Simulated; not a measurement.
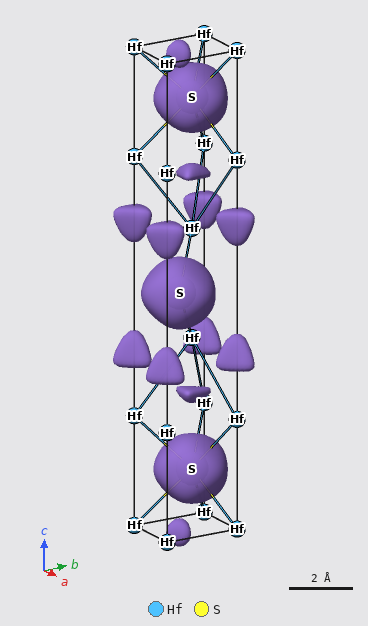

Hf₅S₃. Isosurface of the electron localisation function at 0.65 (purple), seen slightly off an axis. Only the valence region is drawn (cores and ρ < 0.01 e/Å³ removed). Sticks mark near contacts.

Space group P-6m2; a generated structure, not necessarily the stable one.

These are results of an electronic-structure code, DFT PBE, scalar-relativistic, plane waves, PAW, not measurements.

Core electrons are frozen (PAW), and the valence fields are smoothed inside the atomic spheres.

Input file:

```
crystal:
  lattice:
    - [3.3551609397, 0.0, 0.0]
    - [-1.6775804699, 2.9056546076, 0.0]
    - [0.0, 0.0, 15.5111307609]
  atoms:
    - { symbol: Hf, position: [0.0, 0.0, 0.2291139619] }
    - { symbol: Hf, position: [0.0, 0.0, 0.7708860381] }
    - { symbol: Hf, position: [0.0, 0.0, 0.0] }
    - { symbol: Hf, position: [0.3333333333, 0.6666666667, 0.3859018048] }
    - { symbol: Hf, position: [0.3333333333, 0.6666666667, 0.6140981952] }
    - { symbol: S, position: [0.3333333333, 0.6666666667, 0.1122541378] }
    - { symbol: S, position: [0.3333333333, 0.6666666667, 0.8877458622] }
    - { symbol: S, position: [0.6666666667, 0.3333333333, 0.5] }
basis:
  ecutwfc: 420
kpoints:
  mp_grid: { grid: [12, 12, 2] }
  band_path:
    path:
      - [[0.0, 0.0, 0.0], [0.5, 0.0, 0.0], [0.33333333, 0.33333333, 0.0], [0.0, 0.0, 0.0], [0.0, 0.0, 0.5], [0.5, 0.0, 0.5], [0.33333333, 0.33333333, 0.5], [0.0, 0.0, 0.5]]
      - [[0.5, 0.0, 0.5], [0.5, 0.0, 0.0]]
      - [[0.33333333, 0.33333333, 0.5], [0.33333333, 0.33333333, 0.0]]
    npoints: 14
hamiltonian:
  xc: pbe
scf:
  occupations: { method: gaussian, width: 0.1 }
  n_extra_bands: 20
output:
  forces: true
  stress: true
  eigenvalues: true
  populations: true
  dos: { projected: true, de: 0.02, nscf_kmesh: { grid: [15, 15, 3] } }
  bader: true
  write_density: true
  write_potential: true
  elf: true
  volumetric_format: npy
```

Launched as:

```sh
dft run input.yaml --threads 1 --pin off --max-ram 2560MiB --backend cpu --events-out ev --progress --plain --runs-dir out
```

Below, planes, directions and counts refer to the conventional cell (a = 3.36 Å, b = 3.36 Å, c = 15.51 Å, α = 90.00°, β = 90.00°, γ = 120.00°).

> Where are the electrons localised?

At this value the surface marks out three regions wrapped around S (the valence shell of each) and five pockets between the atoms, centred on no nucleus (multi-centre or interstitial), counted in one cell of 8 atoms. Any copies at cell faces, edges or corners count once.

Values along some short contacts:
Hf–S (2.60 Å): the ELF peaks at about 0.85 in the valence shell of S, 0.8 Å from its nucleus, and is about 0.30 at the midpoint: no localised pair shows between them. Hf–Hf (3.11 Å): the ELF is about 0.30 at the midpoint; no localised pair shows between them.
